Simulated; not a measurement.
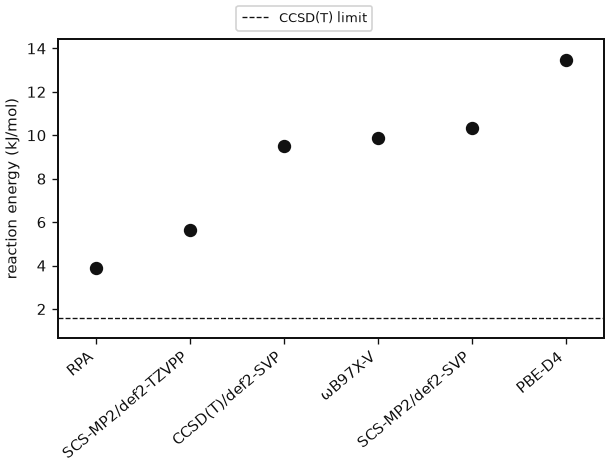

Electronic reaction energy of BSiNH₆O (NBO[SiH3]) + GaHBrF ([F][GaH][Br]) → BSiH₄OF (FBO[SiH3]) + GaNH₃Br ([NH2][GaH][Br]) (SMILES in brackets) at several levels (functionals in def2-TZVPP unless a basis is named), isolated molecules at PBE0-D4 triple-zeta geometries, minima by their frequencies, no zero-point or thermal terms. The line is frozen-core CCSD(T) at the basis limit (MP2 extrapolated from triple and quadruple zeta, plus CCSD(T) less MP2 in a smaller set). RPA holds a correlation term that converges slowly with the basis, so part of the distance to the limit is basis error. The distance of SCS-MP2/def2-TZVPP, CCSD(T)/def2-SVP and SCS-MP2/def2-SVP to the limit includes basis error.

> What do zero-point energy and temperature add?

Zero-point change −3.0 kJ/mol; at 298.15 K and 1 bar the CCSD(T) limit plus thermal terms gives an enthalpy of reaction of −0.4 and a free energy of −1.7 kJ/mol (harmonic PBE0-D4 modes, ideal gas).

> What range do the values span, the line included?

From 1.6 kJ/mol (CCSD(T) limit) to 13.5 kJ/mol (PBE-D4).

Note: no scalar relativity up to krypton; outer-core shells are correlated without core-valence functions, which makes the correlated values less sure; one conformer of each flexible molecule.
